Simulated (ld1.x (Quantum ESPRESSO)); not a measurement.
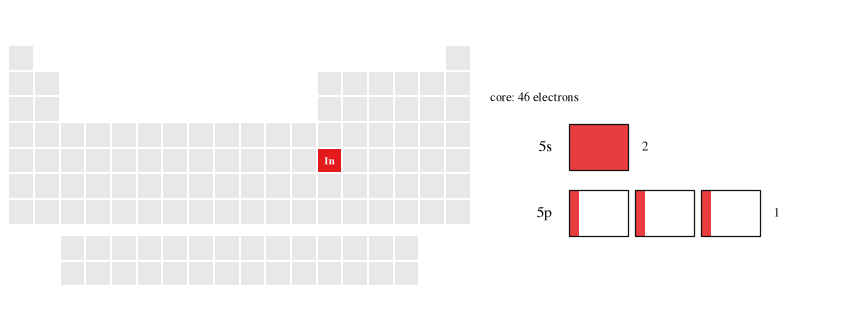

Left, the place of indium in the periodic table; right, the valence shells of the reference configuration: a box for each of the 2l + 1 orbitals, shaded by the share of the shell that is filled, with the electron count at the right.

Pseudopotential generation for In (part 1 of 2)

- system: indium (In, Z = 49), core [Kr] 4d10, reference valence 5s2 5p1, valence charge 3.
- method: PAW potential, LDA (PZ), fully relativistic, made with ld1.x (Quantum ESPRESSO) 7.5

**The input**
```
 &input
   title='In', zed=49., rel=2, dft='PZ', iswitch=3,
   config='[Kr] 4d10 5s2 5p1', rel_dist='average',
   nld=3, rlderiv=3.60, eminld=-3.0, emaxld=5.0, deld=0.02
 /
 &inputp
   pseudotype=3, lpaw=.true., tm=.true., lloc=-1, rcloc=3.28,
   nlcc=.true., new_core_ps=.true.,
   which_augfun='PSQ', rmatch_augfun_nc=.true.,
   file_pseudopw='In.UPF', file_wfcaegen='ae.wfc', file_wfcncgen='nc.wfc', file_beta='beta', file_chi='chi', file_wfcusgen='us.wfc'
 /
4
5S  1  0   2.00   0.00  1.85  2.00  0.0
5S  1  0   0.00   0.65  1.85  2.00  0.0
5P  2  1   1.00   0.00  2.75  3.30  0.0
5P  2  1   0.00   2.80  2.75  3.30  0.0
 &test
   configts(1)='5s2 5p1'
 /
```

**Input of the test run**
```
 &input
   title='In', zed=49., rel=2, dft='PZ', iswitch=2,
   config='[Kr] 4d10 5s2 5p1', rel_dist='average'
 /
 &test
   file_pseudo='In.UPF', nconf=8,
   configts(1)='5s2 5p1',
   configts(2)='5s2 5p0',
   configts(3)='5s1 5p0',
   configts(4)='5s2 5p0.5',
   configts(5)='5s1 5p2',
   configts(6)='5s1 5p1',
   configts(7)='5s2 5p1.3',
   configts(8)='5s0 5p3'
 /
```

Hardware: 1 CPU thread, shared host.

Run as:
```bash
ld1.x < In.in > In.out
```

**Log**
```
     Program LD1 v.7.5
     --------------------------- All-electron run ----------------------------

     In
     dirac relativistic calculation

     atomic number is 49.00
     dft =PZ   lsd =0 sic =0 latt =0  beta=0.20 tr2=1.0E-14
     Exchange-correlation= PZ
                           (   1   1   0   0   0   0   0)
     mesh =1241 r(mesh) = 100.30140 a.u. xmin = -7.00 dx = 0.01250
     1 Ry =  13.60569312 eV, c = 137.03599908

     n l j   nl                  e(Ry)          e(Ha)          e(eV)
     Spin orbit split results
     1 0 0.5 1S 1( 2.00)     -2036.1757     -1018.0879    -27703.5818
     2 0 0.5 2S 1( 2.00)      -304.8568      -152.4284     -4147.7878
     2 1 0.5 2P 1( 2.00)      -284.4565      -142.2282     -3870.2275
     2 1 1.5 2P 1( 4.00)      -268.9799      -134.4900     -3659.6585
     3 0 0.5 3S 1( 2.00)       -57.8132       -28.9066      -786.5888
     3 1 0.5 3P 1( 2.00)       -49.5694       -24.7847      -674.4256
     3 1 1.5 3P 1( 4.00)       -46.7742       -23.3871      -636.3948
     4 0 0.5 4S 1( 2.00)        -8.7740        -4.3870      -119.3768
     4 1 0.5 4P 1( 2.00)        -6.0747        -3.0374       -82.6506
     4 1 1.5 4P 1( 4.00)        -5.5800        -2.7900       -75.9194
     3 2 1.5 3D 1( 4.00)       -32.1367       -16.0684      -437.2422
     3 2 2.5 3D 1( 6.00)       -31.5634       -15.7817      -429.4415
     4 2 1.5 4D 1( 4.00)        -1.4128        -0.7064       -19.2222
     4 2 2.5 4D 1( 6.00)        -1.3491        -0.6746       -18.3560
     5 0 0.5 5S 1( 2.00)        -0.6234        -0.3117        -8.4822
     5 1 0.5 5P 1( 0.33)        -0.2148        -0.1074        -2.9231
     5 1 1.5 5P 1( 0.67)        -0.1915        -0.0957        -2.6054
     Averaged results
     1 0     1S 1( 2.00)     -2036.1757     -1018.0879    -27703.5818
     2 0     2S 1( 2.00)      -304.8568      -152.4284     -4147.7878
     2 1     2P 1( 6.00)      -274.1388      -137.0694     -3729.8481
     3 0     3S 1( 2.00)       -57.8132       -28.9066      -786.5888
     3 1     3P 1( 6.00)       -47.7059       -23.8529      -649.0717
     4 0     4S 1( 2.00)        -8.7740        -4.3870      -119.3768
     4 1     4P 1( 6.00)        -5.7449        -2.8724       -78.1631
     3 2     3D 1(10.00)       -31.7927       -15.8964      -432.5618
     4 2     4D 1(10.00)        -1.3746        -0.6873       -18.7025
     5 0     5S 1( 2.00)        -0.6234        -0.3117        -8.4822
     5 1     5P 1( 1.00)        -0.1993        -0.0996        -2.7113

     final scf error:  2.0E-15 reached in  28 iterations

     Etot =  -11756.043234 Ry,   -5878.021617 Ha, -159949.116583 eV

     Ekin =   12349.911683 Ry,    6174.955842 Ha,  168029.108456 eV
     Encl =  -28539.662723 Ry,  -14269.831362 Ha, -388301.892847 eV
     Eh   =    4743.019275 Ry,    2371.509638 Ha,   64532.064738 eV
     Exc  =    -309.311469 Ry,    -154.655735 Ha,   -4208.396930 eV

     normalization and overlap integrals

     s(1S/1S) =  1.000000  <r> =   0.0297  <r2> =    0.0012  r(max) =   0.0192
     s(2S/2S) =  1.000000  <r> =   0.1282  <r2> =    0.0194  r(max) =   0.1090
     s(2P/2P) =  1.000000  <r> =   0.1085  <r2> =    0.0145  r(max) =   0.0838
     s(2P/2P) =  1.000000  <r> =   0.1138  <r2> =    0.0158  r(max) =   0.0881
     s(3S/3S) =  1.000000  <r> =   0.3489  <r2> =    0.1394  r(max) =   0.3153
     s(3P/3P) =  1.000000  <r> =   0.3398  <r2> =    0.1343  r(max) =   0.3037
     s(3P/3P) =  1.000000  <r> =   0.3510  <r2> =    0.1430  r(max) =   0.3114
     s(4S/4S) =  1.000000  <r> =   0.8476  <r2> =    0.8144  r(max) =   0.7658
     s(4P/4P) =  1.000000  <r> =   0.9006  <r2> =    0.9292  r(max) =   0.7951
     s(4P/4P) =  1.000000  <r> =   0.9317  <r2> =    0.9947  r(max) =   0.8255
     s(3D/3D) =  1.000000  <r> =   0.3225  <r2> =    0.1237  r(max) =   0.2549
     s(3D/3D) =  1.000000  <r> =   0.3261  <r2> =    0.1263  r(max) =   0.2581
     s(4D/4D) =  1.000000  <r> =   1.1752  <r2> =    1.6620  r(max) =   0.9237
     s(4D/4D) =  1.000000  <r> =   1.1926  <r2> =    1.7136  r(max) =   0.9354
     s(5S/5S) =  1.000000  <r> =   2.5943  <r2> =    7.7363  r(max) =   2.1344
     s(5P/5P) =  1.000000  <r> =   3.5520  <r2> =   14.9214  r(max) =   2.7406
     s(5P/5P) =  1.000000  <r> =   3.7333  <r2> =   16.4919  r(max) =   2.8811

     ------------------------ End of All-electron run ------------------------

     --------------------- Generating PAW atomic setup --------------------

      Generating local potential from pseudized AE potential:
      Matching radius rcloc =   3.2800

      Local pseudo, rcloc= 3.265 Estimated cut-off energy=     2.29 Ry

      Computing core charge for nlcc:

       r > 1.96 : true rho core
      Core charge pseudized with two Bessel functions
      Integrated core pseudo-charge :  10.75

     Fully relativistic calculation: |psi|^2

     Wfc 5S LC norm =  0.99994063 SC norm =  0.00005861 missing  0.00000076
     Speed at rcutus      0.764 a.u.,  v/c =  0.005575,  (v/c)^2 =  0.00003108

     Wfc 5P LC norm =  0.99996962 SC norm =  0.00003026 missing  0.00000012
     Speed at rcutus      0.332 a.u.,  v/c =  0.002424,  (v/c)^2 =  0.00000587

     Wfc 5P LC norm =  0.99997270 SC norm =  0.00002507 missing  0.00000223
     Speed at rcutus      0.340 a.u.,  v/c =  0.002483,  (v/c)^2 =  0.00000617
      Wfc-us  5S rcutus= 1.980  Estimated cut-off energy=    10.97 Ry
      Wfc-us  5S rcutus= 1.980  Estimated cut-off energy=    12.72 Ry
      Wfc-us  5P rcutus= 3.265  Estimated cut-off energy=     7.21 Ry
      Wfc-us  5P rcutus= 3.265  Estimated cut-off energy=     7.16 Ry
      Wfc-us  5P rcutus= 3.265  Estimated cut-off energy=     6.91 Ry
      Wfc-us  5P rcutus= 3.265  Estimated cut-off energy=     6.67 Ry

     Required augmentation: PSQ   radius:    3.300000

     Q pseudized with Bessel functions
     Expected ecutrho=      72.7526 due to l1=  0   l2=  1

     Estimated PAW energy = -311.248889 Ryd

     The PAW screened D coefficients
     0.17869     0.23113     0.00000     0.00000     0.00000     0.00000
     0.23113     0.27495     0.00000     0.00000     0.00000     0.00000
     0.00000     0.00000     0.10276     0.00000     0.07204     0.00000
     0.00000     0.00000     0.00000     0.11364     0.00000     0.09232
     0.00000     0.00000     0.07204     0.00000     0.11943     0.00000
     0.00000     0.00000     0.00000     0.09232     0.00000     0.12186

     The PAW descreened D coefficients (US)
     0.23103     0.26792     0.00000     0.00000     0.00000     0.00000
     0.26792     0.29516     0.00000     0.00000     0.00000     0.00000
     0.00000     0.00000     0.02278     0.00000     0.00230     0.00000
     0.00000     0.00000     0.00000     0.03686     0.00000    -0.00177
     0.00000     0.00000     0.00230     0.00000     0.02940     0.00000
     0.00000     0.00000     0.00000    -0.00177     0.00000    -0.02753

     ------------------- End of pseudopotential generation -------------------

     --------------------------- All-electron run ----------------------------

     In
     dirac relativistic calculation

     atomic number is 49.00
     dft = SLA  PZ   NOGX NOGC   lsd =0 sic =0 latt =0  beta=0.20 tr2=1.0E-14
     Exchange-correlation=  SLA  PZ   NOGX NOGC
                           (   1   1   0   0   0   0   0)
     mesh =1241 r(mesh) = 100.30140 a.u. xmin = -7.00 dx = 0.01250
     1 Ry =  13.60569312 eV, c = 137.03599908

     n l j   nl                  e(Ry)          e(Ha)          e(eV)
     Spin orbit split results
     1 0 0.5 1S 1( 2.00)     -2036.1757     -1018.0879    -27703.5818
     2 0 0.5 2S 1( 2.00)      -304.8568      -152.4284     -4147.7878
     2 1 0.5 2P 1( 2.00)      -284.4565      -142.2282     -3870.2275
     2 1 1.5 2P 1( 4.00)      -268.9799      -134.4900     -3659.6585
     3 0 0.5 3S 1( 2.00)       -57.8132       -28.9066      -786.5888
     3 1 0.5 3P 1( 2.00)       -49.5694       -24.7847      -674.4256
     3 1 1.5 3P 1( 4.00)       -46.7742       -23.3871      -636.3948
     4 0 0.5 4S 1( 2.00)        -8.7740        -4.3870      -119.3768
     4 1 0.5 4P 1( 2.00)        -6.0747        -3.0374       -82.6506
     4 1 1.5 4P 1( 4.00)        -5.5800        -2.7900       -75.9194
     3 2 1.5 3D 1( 4.00)       -32.1367       -16.0684      -437.2422
     3 2 2.5 3D 1( 6.00)       -31.5634       -15.7817      -429.4415
     4 2 1.5 4D 1( 4.00)        -1.4128        -0.7064       -19.2222
     4 2 2.5 4D 1( 6.00)        -1.3491        -0.6746       -18.3560
     5 0 0.5 5S 1( 2.00)        -0.6234        -0.3117        -8.4822
     5 1 0.5 5P 1( 0.33)        -0.2148        -0.1074        -2.9231
     5 1 1.5 5P 1( 0.67)        -0.1915        -0.0957        -2.6054
     Averaged results
     1 0     1S 1( 2.00)     -2036.1757     -1018.0879    -27703.5818
     2 0     2S 1( 2.00)      -304.8568      -152.4284     -4147.7878
     2 1     2P 1( 6.00)      -274.1388      -137.0694     -3729.8481
     3 0     3S 1( 2.00)       -57.8132       -28.9066      -786.5888
     3 1     3P 1( 6.00)       -47.7059       -23.8529      -649.0717
     4 0     4S 1( 2.00)        -8.7740        -4.3870      -119.3768
     4 1     4P 1( 6.00)        -5.7449        -2.8724       -78.1631
     3 2     3D 1(10.00)       -31.7927       -15.8964      -432.5618
     4 2     4D 1(10.00)        -1.3746        -0.6873       -18.7025
     5 0     5S 1( 2.00)        -0.6234        -0.3117        -8.4822
     5 1     5P 1( 1.00)        -0.1993        -0.0996        -2.7113

     final scf error:  2.0E-15 reached in  28 iterations

     Etot =  -11756.043234 Ry,   -5878.021617 Ha, -159949.116583 eV

     Ekin =   12349.911683 Ry,    6174.955842 Ha,  168029.108456 eV
     Encl =  -28539.662723 Ry,  -14269.831362 Ha, -388301.892847 eV
     Eh   =    4743.019275 Ry,    2371.509638 Ha,   64532.064738 eV
     Exc  =    -309.311469 Ry,    -154.655735 Ha,   -4208.396930 eV

     normalization and overlap integrals

     s(1S/1S) =  1.000000  <r> =   0.0297  <r2> =    0.0012  r(max) =   0.0192
     s(2S/2S) =  1.000000  <r> =   0.1282  <r2> =    0.0194  r(max) =   0.1090
     s(2P/2P) =  1.000000  <r> =   0.1085  <r2> =    0.0145  r(max) =   0.0838
     s(2P/2P) =  1.000000  <r> =   0.1138  <r2> =    0.0158  r(max) =   0.0881
     s(3S/3S) =  1.000000  <r> =   0.3489  <r2> =    0.1394  r(max) =   0.3153
     s(3P/3P) =  1.000000  <r> =   0.3398  <r2> =    0.1343  r(max) =   0.3037
     s(3P/3P) =  1.000000  <r> =   0.3510  <r2> =    0.1430  r(max) =   0.3114
     s(4S/4S) =  1.000000  <r> =   0.8476  <r2> =    0.8144  r(max) =   0.7658
     s(4P/4P) =  1.000000  <r> =   0.9006  <r2> =    0.9292  r(max) =   0.7951
     s(4P/4P) =  1.000000  <r> =   0.9317  <r2> =    0.9947  r(max) =   0.8255
     s(3D/3D) =  1.000000  <r> =   0.3225  <r2> =    0.1237  r(max) =   0.2549
     s(3D/3D) =  1.000000  <r> =   0.3261  <r2> =    0.1263  r(max) =   0.2581
     s(4D/4D) =  1.000000  <r> =   1.1752  <r2> =    1.6620  r(max) =   0.9237
     s(4D/4D) =  1.000000  <r> =   1.1926  <r2> =    1.7136  r(max) =   0.9354
     s(5S/5S) =  1.000000  <r> =   2.5943  <r2> =    7.7363  r(max) =   2.1344
     s(5P/5P) =  1.000000  <r> =   3.5520  <r2> =   14.9214  r(max) =   2.7406
     s(5P/5P) =  1.000000  <r> =   3.7333  <r2> =   16.4919  r(max) =   2.8811

     ------------------------ End of All-electron run ------------------------

     Computing logarithmic derivative in   3.58568
     Computing logarithmic derivative in   3.58568
     Computing the partial wave expansion
     R is outside the sphere for l=    0 j= 0.50
     R is outside the sphere for l=    0 j= 0.50
     R is outside the sphere for l=    1 j= 0.50
     R is outside the sphere for l=    1 j= 0.50
     R is outside the sphere for l=    1 j= 1.50
     R is outside the sphere for l=    1 j= 1.50

     ---------------------- Testing the pseudopotential ----------------------

     In
     dirac relativistic calculation

     atomic number is 49.00   valence charge is  3.00
     dft = SLA  PZ   NOGX NOGC   lsd =0 sic =0 latt =0  beta=0.20 tr2=1.0E-14
     mesh =1241 r(mesh) = 100.30140 xmin = -7.00 dx = 0.01250

     n l  j  nl             e AE (Ry)       e PS (Ry)    De AE-PS (Ry)
     1 0 0.5 5S   1( 2.00)       -0.62343       -0.62343        0.00000
     2 1 0.5 5P   1( 0.33)       -0.21484       -0.21484        0.00000
     2 1 1.5 5P   1( 0.67)       -0.19150       -0.19150        0.00000

     eps = 2.1E-17  iter =  3

     Etot =  -11756.043234 Ry,   -5878.021617 Ha, -159949.116583 eV
     Etotps =  -311.248889 Ry,    -155.624445 Ha,   -4234.756874 eV

     Ekin =      11.437401 Ry,       5.718700 Ha,     155.613767 eV
     Encl =     -16.155977 Ry,      -8.077988 Ha,    -219.813265 eV
     Ehrt =       2.781157 Ry,       1.390579 Ha,      37.839571 eV
     Ecxc =    -309.311470 Ry,    -154.655735 Ha,   -4208.396947 eV
     (Ecc =     -13.629995 Ry,      -6.814998 Ha,    -185.445534 eV)

     ---------------------- End of pseudopotential test ----------------------
```

**Output of the test run (extracts)**
```
     ---------------------- Testing the pseudopotential ----------------------

     In
     dirac relativistic calculation

     atomic number is 49.00   valence charge is  3.00
     dft =SLA  PZ   NOGX NOGC   lsd =0 sic =0 latt =0  beta=0.20 tr2=1.0E-14
     mesh =1241 r(mesh) = 100.30140 xmin = -7.00 dx = 0.01250

     n l  j  nl             e AE (Ry)       e PS (Ry)    De AE-PS (Ry)
     1 0 0.5 5S   1( 2.00)       -0.62343       -0.62343        0.00000
     2 1 0.5 5P   1( 0.33)       -0.21484       -0.21484        0.00000
     2 1 1.5 5P   1( 0.67)       -0.19150       -0.19150        0.00000

     eps = 2.1E-17  iter =  3

     Etot =  -11756.043234 Ry,   -5878.021617 Ha, -159949.116583 eV
     Etotps =  -311.248889 Ry,    -155.624445 Ha,   -4234.756874 eV

     Ekin =      11.437401 Ry,       5.718700 Ha,     155.613767 eV
     Encl =     -16.155977 Ry,      -8.077988 Ha,    -219.813265 eV
     Ehrt =       2.781157 Ry,       1.390579 Ha,      37.839571 eV
     Ecxc =    -309.311470 Ry,    -154.655735 Ha,   -4208.396947 eV
     (Ecc =     -13.629995 Ry,      -6.814998 Ha,    -185.445534 eV)

     ---------------------- End of pseudopotential test ----------------------

     ---------------------- Testing the pseudopotential ----------------------

     In
     dirac relativistic calculation

     atomic number is 49.00   valence charge is  3.00
     dft =SLA  PZ   NOGX NOGC   lsd =0 sic =0 latt =0  beta=0.20 tr2=1.0E-14
     mesh =1241 r(mesh) = 100.30140 xmin = -7.00 dx = 0.01250

     n l  j  nl             e AE (Ry)       e PS (Ry)    De AE-PS (Ry)
     1 0 0.5 5S   1( 2.00)       -1.12494       -1.13058        0.00564  !
     2 1 0.5 5P   1( 0.00)       -0.66236       -0.66603        0.00367
     2 1 1.5 5P   1( 0.00)       -0.62907       -0.63245        0.00338

     eps = 2.1E-15  iter =  5

     Etot =  -11755.631223 Ry,   -5877.815611 Ha, -159943.510882 eV
     Etotps =  -310.835698 Ry,    -155.417849 Ha,   -4229.135125 eV
     dEtot_ae =       0.412011 Ry
     dEtot_ps =       0.413191 Ry,   Delta E=      -0.001180 Ry

     Ekin =      10.460459 Ry,       5.230229 Ha,     142.321792 eV
     Encl =     -13.865212 Ry,      -6.932606 Ha,    -188.645815 eV
     Ehrt =       1.466761 Ry,       0.733381 Ha,      19.956306 eV
     Ecxc =    -308.897707 Ry,    -154.448854 Ha,   -4202.767408 eV
     (Ecc =     -13.629995 Ry,      -6.814998 Ha,    -185.445534 eV)

     ---------------------- End of pseudopotential test ----------------------

     ---------------------- Testing the pseudopotential ----------------------

     In
     dirac relativistic calculation

     atomic number is 49.00   valence charge is  3.00
     dft =SLA  PZ   NOGX NOGC   lsd =0 sic =0 latt =0  beta=0.20 tr2=1.0E-14
     mesh =1241 r(mesh) = 100.30140 xmin = -7.00 dx = 0.01250

     n l  j  nl             e AE (Ry)       e PS (Ry)    De AE-PS (Ry)
     1 0 0.5 5S   1( 1.00)       -1.77302       -1.80274        0.02972  !
     2 1 0.5 5P   1( 0.00)       -1.24593       -1.26824        0.02231  !
     2 1 1.5 5P   1( 0.00)       -1.20067       -1.22177        0.02109  !

     eps = 8.0E-15  iter =  4

     Etot =  -11754.186165 Ry,   -5877.093082 Ha, -159923.849870 eV
     Etotps =  -309.374346 Ry,    -154.687173 Ha,   -4209.252413 eV
     dEtot_ae =       1.857069 Ry
     dEtot_ps =       1.874543 Ry,   Delta E=      -0.017474 Ry

     Ekin =       6.302848 Ry,       3.151424 Ha,      85.754615 eV
     Encl =      -7.952165 Ry,      -3.976082 Ha,    -108.194711 eV
     Ehrt =       0.390918 Ry,       0.195459 Ha,       5.318710 eV
     Ecxc =    -308.115947 Ry,    -154.057974 Ha,   -4192.131028 eV
     (Ecc =     -13.629995 Ry,      -6.814998 Ha,    -185.445534 eV)

     ---------------------- End of pseudopotential test ----------------------

     ---------------------- Testing the pseudopotential ----------------------

     In
     dirac relativistic calculation

     atomic number is 49.00   valence charge is  3.00
     dft =SLA  PZ   NOGX NOGC   lsd =0 sic =0 latt =0  beta=0.20 tr2=1.0E-14
     mesh =1241 r(mesh) = 100.30140 xmin = -7.00 dx = 0.01250

     n l  j  nl             e AE (Ry)       e PS (Ry)    De AE-PS (Ry)
     1 0 0.5 5S   1( 2.00)       -0.86157       -0.86334        0.00176
     2 1 0.5 5P   1( 0.17)       -0.42696       -0.42793        0.00097
     2 1 1.5 5P   1( 0.33)       -0.39880       -0.39966        0.00086

     eps = 8.2E-15  iter =  8

     Etot =  -11755.892527 Ry,   -5877.946263 Ha, -159947.066105 eV
     Etotps =  -311.098007 Ry,    -155.549003 Ha,   -4232.704012 eV
     dEtot_ae =       0.150707 Ry
     dEtot_ps =       0.150883 Ry,   Delta E=      -0.000175 Ry

     Ekin =      11.100493 Ry,       5.550247 Ha,     151.029902 eV
     Encl =     -15.176707 Ry,      -7.588353 Ha,    -206.489613 eV
     Ehrt =       2.102336 Ry,       1.051168 Ha,      28.603734 eV
     Ecxc =    -309.124129 Ry,    -154.562064 Ha,   -4205.848035 eV
     (Ecc =     -13.629995 Ry,      -6.814998 Ha,    -185.445534 eV)

     ---------------------- End of pseudopotential test ----------------------

     ---------------------- Testing the pseudopotential ----------------------

     In
     dirac relativistic calculation

     atomic number is 49.00   valence charge is  3.00
     dft =SLA  PZ   NOGX NOGC   lsd =0 sic =0 latt =0  beta=0.20 tr2=1.0E-14
     mesh =1241 r(mesh) = 100.30140 xmin = -7.00 dx = 0.01250

     n l  j  nl             e AE (Ry)       e PS (Ry)    De AE-PS (Ry)
     1 0 0.5 5S   1( 1.00)       -0.69649       -0.70056        0.00407
     2 1 0.5 5P   1( 0.67)       -0.26780       -0.26931        0.00151
     2 1 1.5 5P   1( 1.33)       -0.24132       -0.24252        0.00120

     eps = 8.7E-16  iter =  7

     Etot =  -11755.607759 Ry,   -5877.803879 Ha, -159943.191641 eV
     Etotps =  -310.812012 Ry,    -155.406006 Ha,   -4228.812856 eV
     dEtot_ae =       0.435475 Ry
     dEtot_ps =       0.436877 Ry,   Delta E=      -0.001402 Ry

     Ekin =       9.941834 Ry,       4.970917 Ha,     135.265548 eV
     Encl =     -14.235994 Ry,      -7.117997 Ha,    -193.690561 eV
     Ehrt =       2.588170 Ry,       1.294085 Ha,      35.213844 eV
     Ecxc =    -309.106023 Ry,    -154.553011 Ha,   -4205.601687 eV
     (Ecc =     -13.629995 Ry,      -6.814998 Ha,    -185.445534 eV)

     ---------------------- End of pseudopotential test ----------------------
```

(Continued in part 2.) Outcome of the run: generated.

The calculation behind this took 1.9 s (wall time) on one thread (processor not recorded).
